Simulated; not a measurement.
**Molecular dynamics, with input and output: CH4F2OSi (part 1 of 3)**

System: CH4F2OSi.
Method: RHF/6-31G*.

It belongs to a series of runs on one base structure; here: dynamics from the last frame of an earlier run. Figures and captions count atoms from 1; the log counts them from 0 in places.

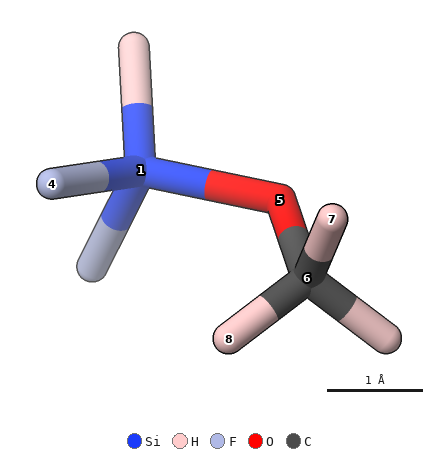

The starting structure (stick view, seen at a tilt; atoms are numbered from 1 in the order of the input). Bond lengths as drawn: C–H 1.07 to 1.08 Å, C–O 1.39 Å, F–Si 1.56 to 1.57 Å, H–Si 1.40 Å and O–Si 1.59 Å.

Input file
```yaml
crystal:
  periodic: [false, false, false]
  atoms:
    - { symbol: Si, position_ang: [0.071437, -0.071672, 0.236657] }
    - { symbol: H, position_ang: [0.806336, 0.53804, 1.257484] }
    - { symbol: F, position_ang: [0.964685, -0.161342, -1.039918] }
    - { symbol: F, position_ang: [-1.186319, 0.787482, -0.131596] }
    - { symbol: O, position_ang: [-0.485277, -1.478905, 0.722761] }
    - { symbol: C, position_ang: [-1.684843, -2.024942, 0.284687] }
    - { symbol: H, position_ang: [-2.399993, -1.913028, 1.074236] }
    - { symbol: H, position_ang: [-2.052384, -1.557058, -0.611609] }
    - { symbol: H, position_ang: [-1.547852, -3.06631, 0.080382] }
basis:
  gaussian: { orbitals: "6-31G*" }
hamiltonian:
  xc: hf
md:
  timestep: 0.5
  n_steps: 100
  ensemble: nve
  temperature: 3000.0
  initial_velocities: maxwell_boltzmann
  seed: 429380
```

Run as:
```bash
dft run input.yaml --threads 1 --pin off --max-ram 2048MiB --backend cpu --events-out ev --progress --plain --runs-dir out
```

What the program printed
```
Engine: dft, x86_64-unknown-linux-gnu
Functional definition: HF
  exchange = exact_x
  correlation = 0
880 factors; integrals over basis functions are off by at most 3.6e-4 eV
mean field evaluation 1: about -16406.0668 eV, gradient 4.0e1 eV
mean field evaluation 2: about -16406.1439 eV, gradient 4.0e1 eV
mean field evaluation 4: about -16409.0776 eV, gradient 2.6e0 eV
mean field evaluation 8: about -16409.0989 eV, gradient 1.6e-1 eV
mean field -16409.09891945 eV, -603.0232628030 hartree, gradient 1.0e-5 eV, S^2 0.000000; 0 other end points of the search recorded, 0 dependent functions left out
the calculation of the forces begins
reference -16409.09891945 eV, -603.0232628030 hartree; 25, 25 occupied and 62, 62 virtual orbitals, 880 factors
md step     0: t =     0.00 fs  T =  3000.0 K  F+E_penalty+E_count = -16409.09891945 eV  E_kin = 2.714460 eV  conserved = -16406.38445947 eV  (33 SCF iters)
these checks for a lower state are left out or cut short: starts, cluster_reference, orbital_swaps, neighbouring_geometries, increment
880 factors; integrals over basis functions are off by at most 3.7e-4 eV
mean field evaluation 16: about -16409.0177 eV, gradient 1.7e-4 eV
mean field -16409.01774792 eV, -603.0202798043 hartree, gradient 2.4e-5 eV, S^2 0.000000; 0 other end points of the search recorded, 0 dependent functions left out
the calculation of the forces begins
reference -16409.01774792 eV, -603.0202798043 hartree; 25, 25 occupied and 62, 62 virtual orbitals, 880 factors
md step     1: t =     0.50 fs  T =  2910.2 K  F+E_penalty+E_count = -16409.01774792 eV  E_kin = 2.633205 eV  conserved = -16406.38454242 eV  (31 SCF iters)
[... from here on the SCF iterations and repeated set-up lines of each step are left out, up to the last step ...]
md step     2: t =     1.00 fs  T =  2711.2 K  F+E_penalty+E_count = -16408.83581038 eV  E_kin = 2.453106 eV  conserved = -16406.38270463 eV  (31 SCF iters)
md step     3: t =     1.50 fs  T =  2437.1 K  F+E_penalty+E_count = -16408.58487260 eV  E_kin = 2.205134 eV  conserved = -16406.37973865 eV  (31 SCF iters)
md step     4: t =     2.00 fs  T =  2138.5 K  F+E_penalty+E_count = -16408.31237986 eV  E_kin = 1.935002 eV  conserved = -16406.37737748 eV  (29 SCF iters)
md step     5: t =     2.50 fs  T =  1856.1 K  F+E_penalty+E_count = -16408.05617291 eV  E_kin = 1.679455 eV  conserved = -16406.37671742 eV  (30 SCF iters)
md step     6: t =     3.00 fs  T =  1604.2 K  F+E_penalty+E_count = -16407.82862302 eV  E_kin = 1.451480 eV  conserved = -16406.37714302 eV  (31 SCF iters)
md step     7: t =     3.50 fs  T =  1378.7 K  F+E_penalty+E_count = -16407.62472982 eV  E_kin = 1.247431 eV  conserved = -16406.37729924 eV  (30 SCF iters)
md step     8: t =     4.00 fs  T =  1176.9 K  F+E_penalty+E_count = -16407.44145676 eV  E_kin = 1.064871 eV  conserved = -16406.37658586 eV  (31 SCF iters)
md step     9: t =     4.50 fs  T =  1008.1 K  F+E_penalty+E_count = -16407.28750359 eV  E_kin = 0.912128 eV  conserved = -16406.37537517 eV  (31 SCF iters)
md step    10: t =     5.00 fs  T =   889.4 K  F+E_penalty+E_count = -16407.17908795 eV  E_kin = 0.804737 eV  conserved = -16406.37435059 eV  (30 SCF iters)
md step    11: t =     5.50 fs  T =   836.0 K  F+E_penalty+E_count = -16407.13039290 eV  E_kin = 0.756436 eV  conserved = -16406.37395694 eV  (30 SCF iters)
md step    12: t =     6.00 fs  T =   853.9 K  F+E_penalty+E_count = -16407.14685739 eV  E_kin = 0.772605 eV  conserved = -16406.37425258 eV  (31 SCF iters)
md step    13: t =     6.50 fs  T =   938.3 K  F+E_penalty+E_count = -16407.22396017 eV  E_kin = 0.848949 eV  conserved = -16406.37501129 eV  (31 SCF iters)
md step    14: t =     7.00 fs  T =  1076.8 K  F+E_penalty+E_count = -16407.35026330 eV  E_kin = 0.974353 eV  conserved = -16406.37590990 eV  (30 SCF iters)
md step    15: t =     7.50 fs  T =  1254.7 K  F+E_penalty+E_count = -16407.51196388 eV  E_kin = 1.135245 eV  conserved = -16406.37671839 eV  (30 SCF iters)
md step    16: t =     8.00 fs  T =  1457.5 K  F+E_penalty+E_count = -16407.69615134 eV  E_kin = 1.318737 eV  conserved = -16406.37741425 eV  (30 SCF iters)
md step    17: t =     8.50 fs  T =  1672.1 K  F+E_penalty+E_count = -16407.89109173 eV  E_kin = 1.512927 eV  conserved = -16406.37816484 eV  (30 SCF iters)
md step    18: t =     9.00 fs  T =  1884.0 K  F+E_penalty+E_count = -16408.08385078 eV  E_kin = 1.704674 eV  conserved = -16406.37917688 eV  (30 SCF iters)
md step    19: t =     9.50 fs  T =  2074.4 K  F+E_penalty+E_count = -16408.25748544 eV  E_kin = 1.876984 eV  conserved = -16406.38050124 eV  (30 SCF iters)
md step    20: t =    10.00 fs  T =  2220.0 K  F+E_penalty+E_count = -16408.39063421 eV  E_kin = 2.008730 eV  conserved = -16406.38190461 eV  (31 SCF iters)
md step    21: t =    10.50 fs  T =  2297.1 K  F+E_penalty+E_count = -16408.46135884 eV  E_kin = 2.078497 eV  conserved = -16406.38286154 eV  (33 SCF iters)
md step    22: t =    11.00 fs  T =  2290.6 K  F+E_penalty+E_count = -16408.45525236 eV  E_kin = 2.072554 eV  conserved = -16406.38269867 eV  (31 SCF iters)
md step    23: t =    11.50 fs  T =  2204.2 K  F+E_penalty+E_count = -16408.37538511 eV  E_kin = 1.994411 eV  conserved = -16406.38097384 eV  (31 SCF iters)
md step    24: t =    12.00 fs  T =  2067.0 K  F+E_penalty+E_count = -16408.24827272 eV  E_kin = 1.870241 eV  conserved = -16406.37803165 eV  (31 SCF iters)
md step    25: t =    12.50 fs  T =  1926.2 K  F+E_penalty+E_count = -16408.11803734 eV  E_kin = 1.742833 eV  conserved = -16406.37520466 eV  (31 SCF iters)
md step    26: t =    13.00 fs  T =  1826.6 K  F+E_penalty+E_count = -16408.02674136 eV  E_kin = 1.652778 eV  conserved = -16406.37396328 eV  (31 SCF iters)
md step    27: t =    13.50 fs  T =  1788.9 K  F+E_penalty+E_count = -16407.99321530 eV  E_kin = 1.618614 eV  conserved = -16406.37460132 eV  (32 SCF iters)
md step    28: t =    14.00 fs  T =  1803.9 K  F+E_penalty+E_count = -16408.00833438 eV  E_kin = 1.632216 eV  conserved = -16406.37611856 eV  (32 SCF iters)
md step    29: t =    14.50 fs  T =  1847.1 K  F+E_penalty+E_count = -16408.04870355 eV  E_kin = 1.671321 eV  conserved = -16406.37738246 eV  (32 SCF iters)
md step    30: t =    15.00 fs  T =  1895.8 K  F+E_penalty+E_count = -16408.09328725 eV  E_kin = 1.715315 eV  conserved = -16406.37797262 eV  (32 SCF iters)
md step    31: t =    15.50 fs  T =  1937.0 K  F+E_penalty+E_count = -16408.13065265 eV  E_kin = 1.752606 eV  conserved = -16406.37804659 eV  (32 SCF iters)
md step    32: t =    16.00 fs  T =  1966.9 K  F+E_penalty+E_count = -16408.15759259 eV  E_kin = 1.779717 eV  conserved = -16406.37787539 eV  (33 SCF iters)
md step    33: t =    16.50 fs  T =  1986.9 K  F+E_penalty+E_count = -16408.17542413 eV  E_kin = 1.797832 eV  conserved = -16406.37759218 eV  (33 SCF iters)
md step    34: t =    17.00 fs  T =  2001.1 K  F+E_penalty+E_count = -16408.18785722 eV  E_kin = 1.810658 eV  conserved = -16406.37719901 eV  (33 SCF iters)
md step    35: t =    17.50 fs  T =  2015.8 K  F+E_penalty+E_count = -16408.20059862 eV  E_kin = 1.823898 eV  conserved = -16406.37670093 eV  (33 SCF iters)
md step    36: t =    18.00 fs  T =  2038.7 K  F+E_penalty+E_count = -16408.22087707 eV  E_kin = 1.844637 eV  conserved = -16406.37623993 eV  (33 SCF iters)
md step    37: t =    18.50 fs  T =  2076.6 K  F+E_penalty+E_count = -16408.25505095 eV  E_kin = 1.878934 eV  conserved = -16406.37611735 eV  (33 SCF iters)
md step    38: t =    19.00 fs  T =  2130.2 K  F+E_penalty+E_count = -16408.30408582 eV  E_kin = 1.927438 eV  conserved = -16406.37664762 eV  (33 SCF iters)
md step    39: t =    19.50 fs  T =  2189.6 K  F+E_penalty+E_count = -16408.35909595 eV  E_kin = 1.981182 eV  conserved = -16406.37791367 eV  (33 SCF iters)
md step    40: t =    20.00 fs  T =  2233.4 K  F+E_penalty+E_count = -16408.40045226 eV  E_kin = 2.020842 eV  conserved = -16406.37961062 eV  (34 SCF iters)
md step    41: t =    20.50 fs  T =  2234.2 K  F+E_penalty+E_count = -16408.40263794 eV  E_kin = 2.021533 eV  conserved = -16406.38110509 eV  (34 SCF iters)
md step    42: t =    21.00 fs  T =  2168.7 K  F+E_penalty+E_count = -16408.34393795 eV  E_kin = 1.962272 eV  conserved = -16406.38166549 eV  (33 SCF iters)
md step    43: t =    21.50 fs  T =  2029.8 K  F+E_penalty+E_count = -16408.21741210 eV  E_kin = 1.836618 eV  conserved = -16406.38079362 eV  (33 SCF iters)
md step    44: t =    22.00 fs  T =  1833.9 K  F+E_penalty+E_count = -16408.03797533 eV  E_kin = 1.659353 eV  conserved = -16406.37862249 eV  (34 SCF iters)
md step    45: t =    22.50 fs  T =  1617.6 K  F+E_penalty+E_count = -16407.83973918 eV  E_kin = 1.463621 eV  conserved = -16406.37611807 eV  (33 SCF iters)
md step    46: t =    23.00 fs  T =  1422.0 K  F+E_penalty+E_count = -16407.66126402 eV  E_kin = 1.286683 eV  conserved = -16406.37458055 eV  (33 SCF iters)
md step    47: t =    23.50 fs  T =  1273.0 K  F+E_penalty+E_count = -16407.52644169 eV  E_kin = 1.151857 eV  conserved = -16406.37458445 eV  (33 SCF iters)
md step    48: t =    24.00 fs  T =  1171.9 K  F+E_penalty+E_count = -16407.43588957 eV  E_kin = 1.060337 eV  conserved = -16406.37555219 eV  (33 SCF iters)
md step    49: t =    24.50 fs  T =  1103.4 K  F+E_penalty+E_count = -16407.37485009 eV  E_kin = 0.998348 eV  conserved = -16406.37650253 eV  (34 SCF iters)
md step    50: t =    25.00 fs  T =  1050.7 K  F+E_penalty+E_count = -16407.32758161 eV  E_kin = 0.950659 eV  conserved = -16406.37692306 eV  (34 SCF iters)
md step    51: t =    25.50 fs  T =  1004.5 K  F+E_penalty+E_count = -16407.28573641 eV  E_kin = 0.908853 eV  conserved = -16406.37688334 eV  (33 SCF iters)
md step    52: t =    26.00 fs  T =   963.3 K  F+E_penalty+E_count = -16407.24827651 eV  E_kin = 0.871621 eV  conserved = -16406.37665570 eV  (34 SCF iters)
md step    53: t =    26.50 fs  T =   930.0 K  F+E_penalty+E_count = -16407.21787603 eV  E_kin = 0.841469 eV  conserved = -16406.37640737 eV  (34 SCF iters)
md step    54: t =    27.00 fs  T =   908.7 K  F+E_penalty+E_count = -16407.19837489 eV  E_kin = 0.822228 eV  conserved = -16406.37614670 eV  (34 SCF iters)
md step    55: t =    27.50 fs  T =   904.6 K  F+E_penalty+E_count = -16407.19430409 eV  E_kin = 0.818461 eV  conserved = -16406.37584345 eV  (34 SCF iters)
md step    56: t =    28.00 fs  T =   923.2 K  F+E_penalty+E_count = -16407.21090064 eV  E_kin = 0.835329 eV  conserved = -16406.37557151 eV  (33 SCF iters)
md step    57: t =    28.50 fs  T =   969.4 K  F+E_penalty+E_count = -16407.25266778 eV  E_kin = 0.877134 eV  conserved = -16406.37553408 eV  (34 SCF iters)
md step    58: t =    29.00 fs  T =  1043.6 K  F+E_penalty+E_count = -16407.32017434 eV  E_kin = 0.944230 eV  conserved = -16406.37594433 eV  (33 SCF iters)
md step    59: t =    29.50 fs  T =  1138.4 K  F+E_penalty+E_count = -16407.40686793 eV  E_kin = 1.030009 eV  conserved = -16406.37685933 eV  (34 SCF iters)
md step    60: t =    30.00 fs  T =  1238.0 K  F+E_penalty+E_count = -16407.49829174 eV  E_kin = 1.120185 eV  conserved = -16406.37810723 eV  (34 SCF iters)
md step    61: t =    30.50 fs  T =  1321.2 K  F+E_penalty+E_count = -16407.57477808 eV  E_kin = 1.195441 eV  conserved = -16406.37933689 eV  (34 SCF iters)
md step    62: t =    31.00 fs  T =  1366.8 K  F+E_penalty+E_count = -16407.61685659 eV  E_kin = 1.236711 eV  conserved = -16406.38014590 eV  (35 SCF iters)
md step    63: t =    31.50 fs  T =  1360.7 K  F+E_penalty+E_count = -16407.61144716 eV  E_kin = 1.231224 eV  conserved = -16406.38022267 eV  (34 SCF iters)
md step    64: t =    32.00 fs  T =  1301.0 K  F+E_penalty+E_count = -16407.55666177 eV  E_kin = 1.177201 eV  conserved = -16406.37946058 eV  (33 SCF iters)
md step    65: t =    32.50 fs  T =  1199.6 K  F+E_penalty+E_count = -16407.46346787 eV  E_kin = 1.085447 eV  conserved = -16406.37802067 eV  (33 SCF iters)
md step    66: t =    33.00 fs  T =  1079.7 K  F+E_penalty+E_count = -16407.35328832 eV  E_kin = 0.976978 eV  conserved = -16406.37630984 eV  (35 SCF iters)
md step    67: t =    33.50 fs  T =   969.3 K  F+E_penalty+E_count = -16407.25189024 eV  E_kin = 0.877049 eV  conserved = -16406.37484096 eV  (35 SCF iters)
md step    68: t =    34.00 fs  T =   892.7 K  F+E_penalty+E_count = -16407.18169769 eV  E_kin = 0.807706 eV  conserved = -16406.37399199 eV  (34 SCF iters)
md step    69: t =    34.50 fs  T =   864.4 K  F+E_penalty+E_count = -16407.15598853 eV  E_kin = 0.782149 eV  conserved = -16406.37383951 eV  (34 SCF iters)
md step    70: t =    35.00 fs  T =   887.7 K  F+E_penalty+E_count = -16407.17745142 eV  E_kin = 0.803251 eV  conserved = -16406.37420025 eV  (34 SCF iters)
md step    71: t =    35.50 fs  T =   956.9 K  F+E_penalty+E_count = -16407.24066592 eV  E_kin = 0.865850 eV  conserved = -16406.37481571 eV  (34 SCF iters)
md step    72: t =    36.00 fs  T =  1061.5 K  F+E_penalty+E_count = -16407.33597835 eV  E_kin = 0.960490 eV  conserved = -16406.37548864 eV  (34 SCF iters)
md step    73: t =    36.50 fs  T =  1189.9 K  F+E_penalty+E_count = -16407.45272630 eV  E_kin = 1.076636 eV  conserved = -16406.37609015 eV  (34 SCF iters)
md step    74: t =    37.00 fs  T =  1331.7 K  F+E_penalty+E_count = -16407.58149757 eV  E_kin = 1.204992 eV  conserved = -16406.37650596 eV  (33 SCF iters)
md step    75: t =    37.50 fs  T =  1480.3 K  F+E_penalty+E_count = -16407.71601360 eV  E_kin = 1.339387 eV  conserved = -16406.37662622 eV  (33 SCF iters)
md step    76: t =    38.00 fs  T =  1633.8 K  F+E_penalty+E_count = -16407.85468975 eV  E_kin = 1.478266 eV  conserved = -16406.37642420 eV  (32 SCF iters)
md step    77: t =    38.50 fs  T =  1795.6 K  F+E_penalty+E_count = -16408.00075656 eV  E_kin = 1.624685 eV  conserved = -16406.37607160 eV  (32 SCF iters)
md step    78: t =    39.00 fs  T =  1971.1 K  F+E_penalty+E_count = -16408.15943036 eV  E_kin = 1.783477 eV  conserved = -16406.37595305 eV  (32 SCF iters)
md step    79: t =    39.50 fs  T =  2161.4 K  F+E_penalty+E_count = -16408.33213995 eV  E_kin = 1.955665 eV  conserved = -16406.37647464 eV  (32 SCF iters)
md step    80: t =    40.00 fs  T =  2357.3 K  F+E_penalty+E_count = -16408.51070965 eV  E_kin = 2.132958 eV  conserved = -16406.37775196 eV  (32 SCF iters)
md step    81: t =    40.50 fs  T =  2538.0 K  F+E_penalty+E_count = -16408.67589228 eV  E_kin = 2.296434 eV  conserved = -16406.37945867 eV  (32 SCF iters)
md step    82: t =    41.00 fs  T =  2676.0 K  F+E_penalty+E_count = -16408.80227929 eV  E_kin = 2.421277 eV  conserved = -16406.38100201 eV  (32 SCF iters)
md step    83: t =    41.50 fs  T =  2746.6 K  F+E_penalty+E_count = -16408.86707644 eV  E_kin = 2.485215 eV  conserved = -16406.38186097 eV  (32 SCF iters)
md step    84: t =    42.00 fs  T =  2736.6 K  F+E_penalty+E_count = -16408.85791259 eV  E_kin = 2.476101 eV  conserved = -16406.38181182 eV  (34 SCF iters)
md step    85: t =    42.50 fs  T =  2647.4 K  F+E_penalty+E_count = -16408.77632705 eV  E_kin = 2.395379 eV  conserved = -16406.38094847 eV  (31 SCF iters)
md step    86: t =    43.00 fs  T =  2494.3 K  F+E_penalty+E_count = -16408.63647168 eV  E_kin = 2.256889 eV  conserved = -16406.37958285 eV  (32 SCF iters)
md step    87: t =    43.50 fs  T =  2301.3 K  F+E_penalty+E_count = -16408.46040265 eV  E_kin = 2.082286 eV  conserved = -16406.37811660 eV  (31 SCF iters)
md step    88: t =    44.00 fs  T =  2094.4 K  F+E_penalty+E_count = -16408.27192006 eV  E_kin = 1.895015 eV  conserved = -16406.37690537 eV  (31 SCF iters)
md step    89: t =    44.50 fs  T =  1895.3 K  F+E_penalty+E_count = -16408.09103241 eV  E_kin = 1.714886 eV  conserved = -16406.37614677 eV  (32 SCF iters)
md step    90: t =    45.00 fs  T =  1718.5 K  F+E_penalty+E_count = -16407.93077116 eV  E_kin = 1.554925 eV  conserved = -16406.37584583 eV  (32 SCF iters)
md step    91: t =    45.50 fs  T =  1570.6 K  F+E_penalty+E_count = -16407.79694059 eV  E_kin = 1.421066 eV  conserved = -16406.37587440 eV  (32 SCF iters)
md step    92: t =    46.00 fs  T =  1452.1 K  F+E_penalty+E_count = -16407.68998254 eV  E_kin = 1.313911 eV  conserved = -16406.37607196 eV  (32 SCF iters)
md step    93: t =    46.50 fs  T =  1360.7 K  F+E_penalty+E_count = -16407.60752657 eV  E_kin = 1.231226 eV  conserved = -16406.37630039 eV  (31 SCF iters)
md step    94: t =    47.00 fs  T =  1293.4 K  F+E_penalty+E_count = -16407.54673354 eV  E_kin = 1.170293 eV  conserved = -16406.37644071 eV  (31 SCF iters)
md step    95: t =    47.50 fs  T =  1248.8 K  F+E_penalty+E_count = -16407.50633902 eV  E_kin = 1.129959 eV  conserved = -16406.37637961 eV  (31 SCF iters)
md step    96: t =    48.00 fs  T =  1229.4 K  F+E_penalty+E_count = -16407.48844777 eV  E_kin = 1.112404 eV  conserved = -16406.37604425 eV  (31 SCF iters)
md step    97: t =    48.50 fs  T =  1242.2 K  F+E_penalty+E_count = -16407.49948459 eV  E_kin = 1.123992 eV  conserved = -16406.37549261 eV  (31 SCF iters)
md step    98: t =    49.00 fs  T =  1297.5 K  F+E_penalty+E_count = -16407.54899553 eV  E_kin = 1.174003 eV  conserved = -16406.37499261 eV  (31 SCF iters)
md step    99: t =    49.50 fs  T =  1403.8 K  F+E_penalty+E_count = -16407.64522230 eV  E_kin = 1.270223 eV  conserved = -16406.37499895 eV  (31 SCF iters)
these checks for a lower state are left out or cut short: starts, cluster_reference, orbital_swaps, neighbouring_geometries, increment
880 factors; integrals over basis functions are off by at most 4.2e-4 eV
mean field -16407.78806131 eV, -602.9750896550 hartree, gradient 2.2e-5 eV, S^2 0.000000; 0 other end points of the search recorded, 0 dependent functions left out
the calculation of the forces begins
reference -16407.78806131 eV, -602.9750896550 hartree; 25, 25 occupied and 62, 62 virtual orbitals, 880 factors
880 factors; integrals over basis functions are off by at most 4.2e-4 eV
mean field evaluation 768: about -16407.0297 eV, gradient 2.2e1 eV
mean field -16407.78806131 eV, -602.9750896550 hartree, gradient 2.2e-5 eV, S^2 0.000000; 1 other end points of the search recorded, 0 dependent functions left out
the calculation of the forces begins
reference -16407.78806131 eV, -602.9750896550 hartree; 25, 25 occupied and 62, 62 virtual orbitals, 880 factors
md step   100: t =    50.00 fs  T =  1560.7 K  F+E_penalty+E_count = -16407.78806131 eV  E_kin = 1.412129 eV  conserved = -16406.37593251 eV  (34 SCF iters)
```

Time and hardware: the run behind this (9 atoms in its input) took 4.2 min of wall time on one thread of Intel Xeon Platinum 8259CL (Skylake/Cascade Lake), with a peak memory of 0.17 GiB. The host was shared, so the time is rough. The program was a development build.
